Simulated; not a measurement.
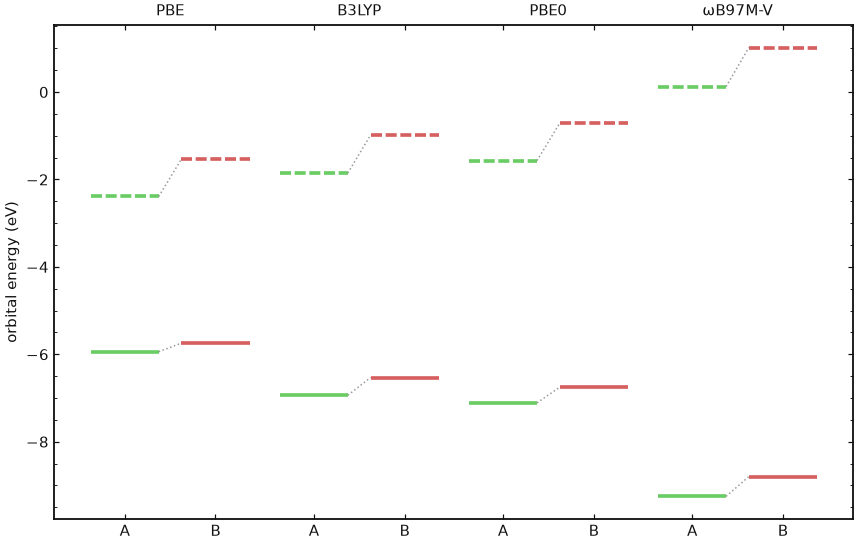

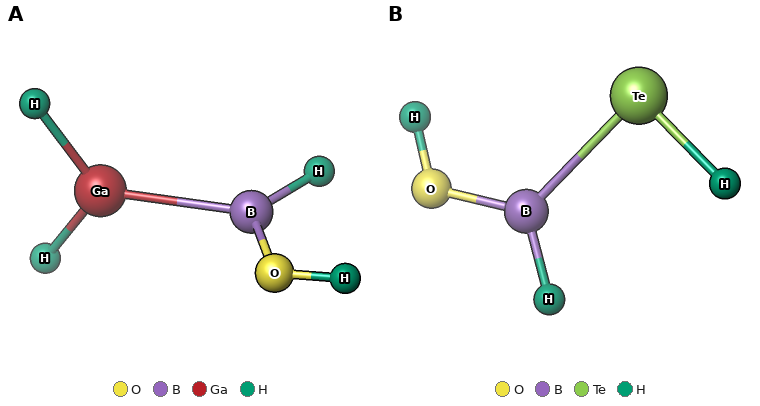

One change: A, GaBH₄O (SMILES O[BH][GaH2]), becomes B, BH₃TeO (SMILES OB[TeH]). GaH₂ on B is replaced by TeH. HOMO (solid) and LUMO (dashed) computed in def2-TZVPP at PBE0-D4/def2-TZVP geometries, both minima by their frequencies, gas phase. Empty levels above zero depend strongly on the basis.

### What does the change do to HOMO and LUMO?

PBE: the HOMO rises by 0.20 eV, the LUMO rises by 0.85 eV, and the separation goes from 3.55 to 4.21 eV. B3LYP: the HOMO rises by 0.41 eV, the LUMO rises by 0.87 eV, and the separation goes from 5.09 to 5.55 eV. PBE0: the HOMO rises by 0.36 eV, the LUMO rises by 0.85 eV, and the separation goes from 5.54 to 6.04 eV. ωB97M-V: the HOMO rises by 0.45 eV, the LUMO rises by 0.89 eV, and the separation goes from 9.37 to 9.82 eV.

### Do the functionals agree on the effect?

They agree on the direction for both levels; the HOMO shift lies between 0.20 and 0.45 eV and the LUMO shift between 0.85 and 0.89 eV, while the separations themselves differ by up to 5.8 eV between functionals.

Known limits of this run: core potentials past krypton; spin-orbit coupling is left out, and with Te it can shift these values.
